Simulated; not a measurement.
# Br on Ag(111), bridge start, 2x2 cell: photoemission fingerprints, part 2 of 5

Aim: how the adsorbate changes the work function, the valence spectrum and the core levels in Br on Ag(111), bridge start, 2x2 cell.

DFT, PBE, plane-wave PAW, scalar-relativistic; PAW set soft_1 (the session's first sound run).

So far, work function, upper face (eV): step 2 (the clean face) 4.49.

## (3) Relaxation

System of this step: Ag16Br. The cell holds 17 atoms: 1 Br and 16 Ag. Cell: a = 5.869 Å, b = 5.869 Å, c = 24.238 Å, α = 90.0°, β = 90.0°, γ = 60.0°. It derives from Ag. How the cell was made: adsorbate; added: Br; site: bridge; coverage 0.25 monolayer; cell: 2x2; on one face. Regions: ad, 1 atom (1 Br); L1, 4 atoms (4 Ag); L2, 4 atoms (4 Ag); L3, 4 atoms (4 Ag); rest, 4 atoms (4 Ag). Vacuum lies along c.

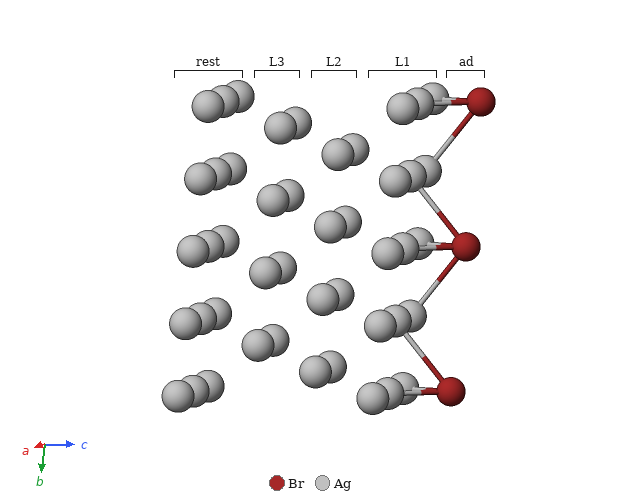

The cell of this step (bromine red, silver light grey). Bonds to atoms that aren't drawn are left out. 1×2×1 cells are drawn. Some periodic images of atoms are drawn too.

The cut or typed positions aren't at rest, and spectra shift with geometry, so the relaxation comes first. 8 atoms are held to stand for the bulk. A dipole correction cancels the field between unlike faces.

input.yaml reads:

```yaml
crystal:
  lattice:
    - [5.8689862838, 0.0, 0.0]
    - [2.9344931419, 5.0826912163, 0.0]
    - [0.0, 0.0, 24.2380108514]
  atoms:
    - { symbol: Br, position: [0.250924172, 0.0, 0.690568667] }
    - { symbol: Ag, position: [0.0, 0.0, 0.60599077] }
    - { symbol: Ag, position: [0.5, 0.0, 0.60599077] }
    - { symbol: Ag, position: [0.0, 0.5, 0.60599077] }
    - { symbol: Ag, position: [0.5, 0.5, 0.60599077] }
    - { symbol: Ag, position: [0.833333333, 0.333333333, 0.507137624] }
    - { symbol: Ag, position: [0.333333333, 0.333333333, 0.507137624] }
    - { symbol: Ag, position: [0.833333333, 0.833333333, 0.507137624] }
    - { symbol: Ag, position: [0.333333333, 0.833333333, 0.507137624] }
    - { symbol: Ag, position: [0.166666667, 0.166666667, 0.408284478] }
    - { symbol: Ag, position: [0.666666667, 0.166666667, 0.408284478] }
    - { symbol: Ag, position: [0.166666667, 0.666666667, 0.408284478] }
    - { symbol: Ag, position: [0.666666667, 0.666666667, 0.408284478] }
    - { symbol: Ag, position: [0.0, 0.0, 0.309431333] }
    - { symbol: Ag, position: [0.5, 0.0, 0.309431333] }
    - { symbol: Ag, position: [0.0, 0.5, 0.309431333] }
    - { symbol: Ag, position: [0.5, 0.5, 0.309431333] }
kpoints:
  mp_grid: { grid: [6, 6, 1] }
scf:
  occupations: { method: fermi_dirac, width: 0.05 }
  n_extra_bands: 14
hamiltonian:
  xc: pbe
  pseudopotentials: { kind: paw, paw: { folder: soft_1 } }
output:
  forces: true
  write_potential: true
  volumetric_format: []
efield:
  axis: 3
  dipole_correction: true
relax:
  f_tol: 0.03
  max_steps: 45
  constraints: [{ sites: [9, 10, 11, 12, 13, 14, 15, 16] }]
```

Command:

```sh
$ dft run input.yaml --threads 8 --pin off --max-ram 40960MiB --backend cuda --events-out ev --progress --plain --runs-dir out
```

Numbers of over 12 decimals in the logs are rounded to 6 here.

Log:

```text
[...]
concurrent solve slots: 7 of 8 are kept, ahead of what memory takes: no pass of the eigensolver takes more rounds on 7
[...]
Crystal: 17 atoms, lattice volume = 723.026 Å³
Basis set: ecut = 420 eV, 14037 PW (Γ), exchange–correlation on 80×80×360 points (8 copies of the dense FFT grid, shifted against one another)
Bands: 170, of which v1, the nominal top of the filled ones, is band 156 counted from 1 (155 counted from 0)
Symmetry: 1 space group operations
[...]
k-points: 20 of 36 (time reversal used)
[...]
SCF iter   1: F=—  HF=-124234.714922 eV  |F-HF|=—  |Δ(HF+E_count)|=         —  Δρ=3.86e-2  dr2=1.29e1  ethr=3.10e-3  p=-0.000 e·Å  D=-7.36e-7 V/Å  ΔV_dip=0.00 eV  dr2_dipole=2.17e-1  V_vac-E_F(+/−)=4.71/4.71 eV  ⟨swp⟩=6.3  Hψ=13478  notcnv=0  defer=11
[...]
SCF iter   2: F=—  HF=-124235.837744 eV  |F-HF|=—  |Δ(HF+E_count)|=    1.12e0  Δρ=5.12e-2  dr2=1.53e1  ethr=3.10e-3  p=-0.082 e·Å  D=-2.05e-2 V/Å  ΔV_dip=0.50 eV  dr2_dipole=2.73e-2  V_vac-E_F(+/−)=5.04/4.54 eV  ⟨swp⟩=2.8  Hψ=7757  notcnv=0  defer=111
[...]
SCF iter   8: F=-124231.348389 eV  HF=-124231.348389 eV  |F-HF|=1.09e-7  |Δ(HF+E_count)|=   2.37e-6  Δρ=1.78e-5  dr2=3.23e-6  ethr=7.23e-9  p=-0.102 e·Å  D=-2.56e-2 V/Å  ΔV_dip=0.62 eV  dr2_dipole=2.06e-11  V_vac-E_F(+/−)=5.07/4.45 eV  ⟨swp⟩=12.0  Hψ=33922  notcnv=0
SCF 1 converged in 8 iterations: F = -124231.348389 eV  dr2 = 3.23e-6
[...]
relax step   1: F+E_penalty+E_count = -124231.34838908 eV  Δ(F+E_penalty+E_count) = +0.000e0 eV  max|allowed force component| = 1.457e0 eV/Å  Δτ_max = 0.0000 Å  (8 SCF iters, dr2 threshold 2.25e-5 eV, accepted)
[...]
SCF 2 converged in 5 iterations: F = -124231.488812 eV  dr2 = 2.08e-5
[...]
SCF 3 converged in 6 iterations: F = -124231.508830 eV  dr2 = 7.50e-7
[...]
SCF 4 converged in 7 iterations: F = -124231.514220 eV  dr2 = 9.94e-9
[...]
SCF 5 converged in 5 iterations: F = -124231.532662 eV  dr2 = 1.10e-6
[...]
SCF 6 converged in 5 iterations: F = -124231.560370 eV  dr2 = 1.53e-6
[...]
SCF 7 converged in 5 iterations: F = -124231.574786 eV  dr2 = 9.29e-7
[...]
SCF 8 converged in 6 iterations: F = -124231.577170 eV  dr2 = 5.57e-8
[...]
SCF converged after 6 iterations
[...]
--- Relaxed structure (8 steps of the walk, 8 accepted, 0 SCFs on fresh bases) ---
  F+E_penalty+E_count = -124231.57717049 eV   max|allowed force component| = 1.364e-2 eV/Å
  atoms:
    - { symbol: Br, position: [0.168009, 0.163840, 0.693730] }
    - { symbol: Ag, position: [-0.000909204, -0.00649237, 0.604720] }
    - { symbol: Ag, position: [0.507294, -0.00650452, 0.604709] }
    - { symbol: Ag, position: [-0.00105322, 0.502001, 0.604386] }
    - { symbol: Ag, position: [0.501985, 0.495919, 0.600267] }
    - { symbol: Ag, position: [0.836643, 0.329917, 0.505393] }
    - { symbol: Ag, position: [0.333368, 0.329920, 0.505395] }
    - { symbol: Ag, position: [0.834266, 0.831407, 0.508164] }
    - { symbol: Ag, position: [0.333366, 0.833193, 0.505492] }
    - { symbol: Ag, position: [0.166666667, 0.166667, 0.408284] }
    - { symbol: Ag, position: [0.666667, 0.166667, 0.408284] }
    - { symbol: Ag, position: [0.166667, 0.666667, 0.408284] }
    - { symbol: Ag, position: [0.666666667, 0.666667, 0.408284] }
    - { symbol: Ag, position: [0.0, 0.0, 0.309431333] }
    - { symbol: Ag, position: [0.5, 0.0, 0.309431333] }
    - { symbol: Ag, position: [-5.551115123125783e-17, 0.500000, 0.309431333] }
    - { symbol: Ag, position: [0.5, 0.500000, 0.309431333] }
```

Elapsed: 11 s, on 1 × NVIDIA GB200 with 8 threads of Arm Neoverse V2, shared host; peak memory 1.5 GiB; 35 s of CPU time.

The steps of the relaxation:

| step | energy less that of the first step (eV) | largest force component (eV/Å) |
| --- | --- | --- |
| 1 | 0.0000 | 1.4573 |
| 2 | -0.1404 | 0.2552 |
| 3 | -0.1604 | 0.0386 |
| 4 | -0.1658 | 0.1510 |
| 5 | -0.1843 | 0.1824 |
| 6 | -0.2120 | 0.1007 |
| 7 | -0.2264 | 0.0470 |
| 8 | -0.2288 | 0.0136 |

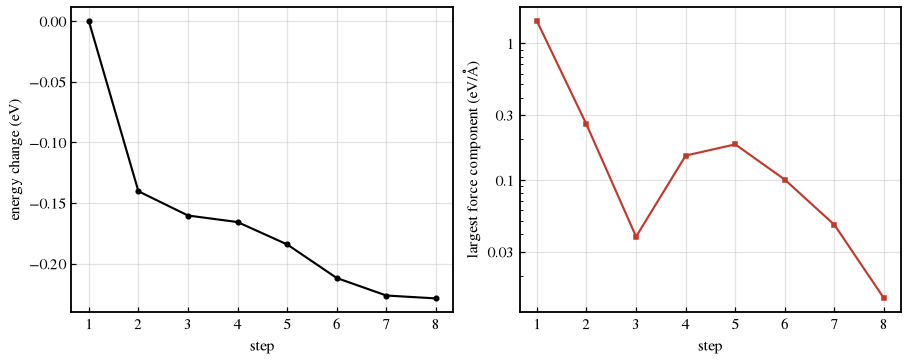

Energy and largest force along the relaxation.

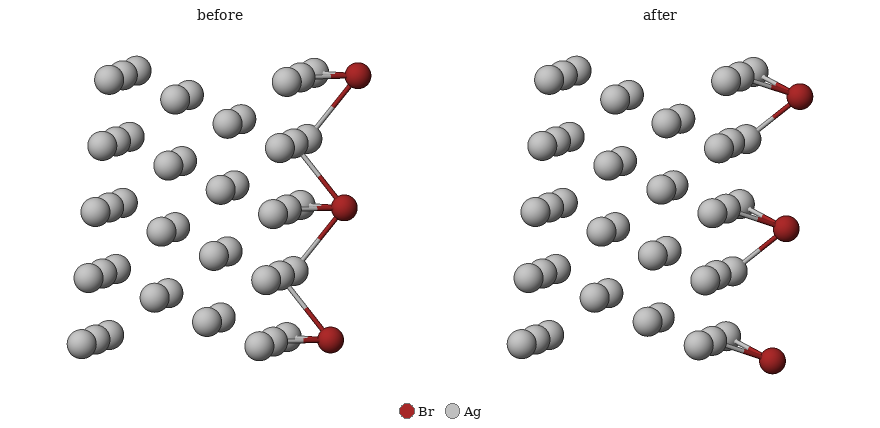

The structure before and after the relaxation, drawn at the same scale. Bonds to atoms that aren't drawn are left out.

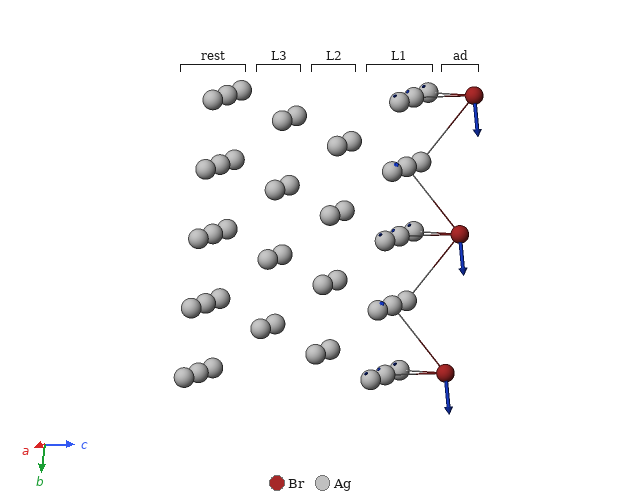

Displacements in the relaxation, exaggerated; the longest in the cell stands for 0.84 Å. Bonds to atoms that aren't drawn are left out. 1×2×1 cells are drawn. Some periodic images of atoms are drawn too.

The atoms that moved most (Å):

| atom | dx | dy | dz | length |
| --- | --- | --- | --- | --- |
| Br1 | -0.006 | 0.833 | 0.077 | 0.836 |
| Ag5 | 0.000 | -0.021 | -0.139 | 0.140 |
| Ag2 | -0.024 | -0.033 | -0.031 | 0.051 |
| Ag3 | 0.024 | -0.033 | -0.031 | 0.051 |
| Ag7 | -0.010 | -0.017 | -0.042 | 0.047 |
| Ag6 | 0.009 | -0.017 | -0.042 | 0.047 |
| Ag4 | 0.000 | 0.010 | -0.039 | 0.040 |
| Ag9 | 0.000 | -0.001 | -0.040 | 0.040 |

Numbers from this step:

```
free energy               : -124231.5772 eV
energy at zero smearing   : -124231.5567 eV
smearing term TS          : 0.04085 eV
Fermi energy              : 3.808 eV
symmetry operations       : 1
work function, upper face : 5.361 eV
work function, lower face : 4.472 eV
```

The relaxation ends 13 meV an atom lower, with a largest force component of 0.014 eV/Å on the free atoms. For the work function, upper face, step 2 gave 4.49 eV; this run, with 17 atoms, gives 5.36 eV (+19 %).

(Part 2 of 5 ends here.)

[Logs are printed without paths, hosts, clocks, repeated set-up lines and the standing remarks that a program may print on its own settings, such as how far it seeks lower states.]

[Hosts, paths, dates, database ids (printed as entryN), source tags and the programs' standing remarks are cut or masked in the printed files.]

[Maps of the electrostatic potential energy from the program leave out the sawtooth potential of an applied field or a dipole correction, so their vacuum need not be flat; work functions include it.]
